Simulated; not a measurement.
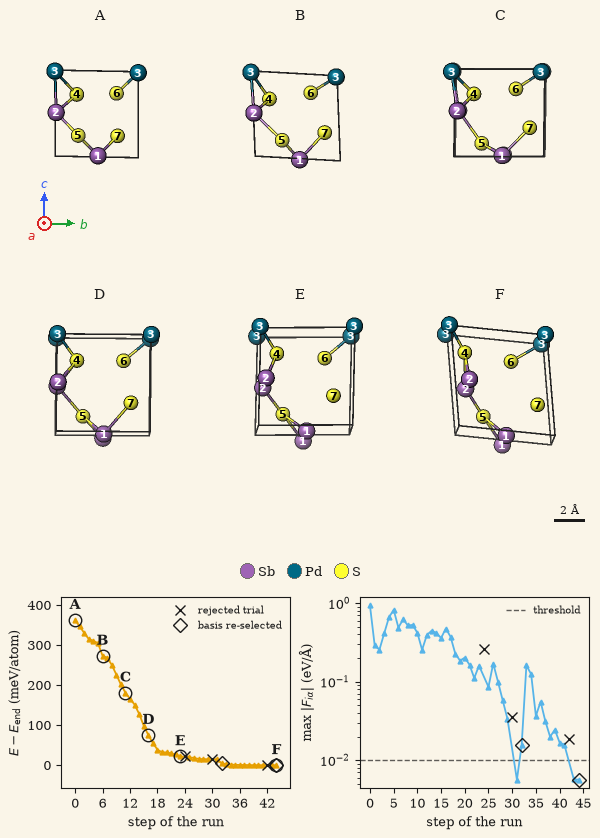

Frames of a relaxation of crystalline Sb2PdS4 (built on the Cu2WS4-111 type type), marked on the history of the run. A ball-and-stick model of the cell of the calculation, reduced to other axes, seen along the a axis. Lengths and directions refer to the drawn axes.

Case: shaken.

Level of theory: DFT, PBEsol, plane waves, PAW. (plane-wave cutoff 420 eV; k-point mesh 4 × 4 × 4; occupations fermi dirac; smearing width 0.05 eV; no spin polarisation; cell and atoms relaxed; force threshold 0.01 eV/Å; at most 120 steps)

> Describe the path.

Over 39 accepted moves (44 points after the start) the energy falls by 363 meV per atom. Largest force component: 0.94 eV/Å at the start, 0.0056 eV/Å at the end. The pressure goes from 1.32 to 0.01 GPa. The line search rejected the trial steps at points 24, 30, 42 of the run, counted from 0. The SCF was repeated twice at an unchanged geometry on a basis and grid sized afresh for the cell, which shifted the energy by 10.2 meV per atom at most. Sb1 moves most relative to the cell: 1.70 Å along −a. By element the largest moves are Sb 1.70 Å, S 1.64 Å, Pd 0.20 Å. The volume changes by +1.6 %, with a 4.890 → 3.866 Å (−20.9 %), b 5.578 → 6.469 Å (+16.0 %), c 5.759 → 6.789 Å (+17.9 %), α 91.1° → 100.1°, β 90.2° → 74.8°, γ 90.1° → 84.7°. Among the contacts that change: Sb1–S7 6.683 → 2.863 Å, Sb2–S5 6.778 → 3.076 Å, Sb2–S6 2.571 → 4.231 Å, Sb1–S6 3.895 → 2.550 Å. New near contacts form, among them: Sb1–S5 (3.84 → 2.85 Å), Sb1–S6 (3.89 → 2.55 Å), Sb1–S7 (another periodic image) (6.68 → 2.86 Å). Near contacts open, among them: Sb1–S7 (2.41 → 3.64 Å). Bond angles that change, for instance: Sb1–S5–Sb2 104.8° → 174.2°, S5–Pd3–S6 105.4° → 168.4°, S4–Pd3–S7 107.1° → 160.4°. The space group stays P1 (No. 1). Cost: 8.6 min on 4 threads of Intel(R) Xeon(R) Processor @ 2.50GHz (Skylake/Cascade Lake), with other jobs on the host, peak memory 0.61 GiB. Energy changes below include the shifts from bases selected anew. From step 0 to 6: Sb2 moves most (0.73 Å), volume −0.8 %, energy −89.5 meV per atom. From step 6 to 11: Sb1 moves most (0.71 Å), volume −1.2 %, energy −92.1 meV per atom. From step 11 to 16: S7 moves most (0.68 Å), volume +2.4 %, energy −106 meV per atom. From step 16 to 23: S7 moves most (0.61 Å), volume −2.3 %, energy −53.4 meV per atom. From step 23 to 44: Sb2 moves most (0.50 Å), volume +3.6 %, energy −22.3 meV per atom.

```
step  E − E(0), meV/atom  largest force component, eV/Å  pressure, GPa  volume, Å³/atom                      note
   0                0.00                         0.9362           1.32           22.439                          
   1              -15.88                         0.2897          -0.27           23.053                          
   2              -32.75                         0.2559          -0.25           22.600                          
   3              -47.78                         0.4116          -0.46           22.218                          
   4              -52.08                         0.6578          -0.21           21.866                          
   5              -57.92                         0.8251          -1.89           22.931                          
   6              -89.47                         0.4890           1.13           22.267                          
   7              -94.16                         0.6240           1.41           22.093                          
   8             -111.95                         0.5202           0.57           22.367                          
   9             -136.22                         0.5295           0.41           22.435                          
  10             -161.13                         0.4194           0.16           22.256                          
  12             -196.92                         0.3927           0.24           22.107                          
  14             -234.70                         0.4195          -0.90           22.691                          
  15             -264.06                         0.3598          -0.83           22.741                          
  17             -307.28                         0.3740           0.36           22.225                          
  19             -330.52                         0.1854           0.38           21.954                          
  21             -333.23                         0.1646          -0.30           22.017                          
  23             -340.63                         0.1602           0.54           21.999                          
  24             -340.10                         0.2622          -0.45           22.376                  rejected
  26             -344.65                         0.1703           0.35           22.323                          
  28             -347.59                         0.0579          -0.18           22.482                          
  30             -347.76                         0.0358           0.00           22.442                  rejected
  31             -347.83                         0.0056           0.02           22.424                          
  33             -359.99                         0.1616           0.36           22.703                          
  35             -361.98                         0.0367           0.01           23.018                          
  37             -362.31                         0.0313          -0.06           23.014                          
  39             -362.65                         0.0245          -0.02           22.928                          
  40             -362.74                         0.0168           0.02           22.840                          
  42             -362.75                         0.0184           0.00           22.789                  rejected
  44             -362.89                         0.0056           0.01           22.801  same geometry, new basis
```
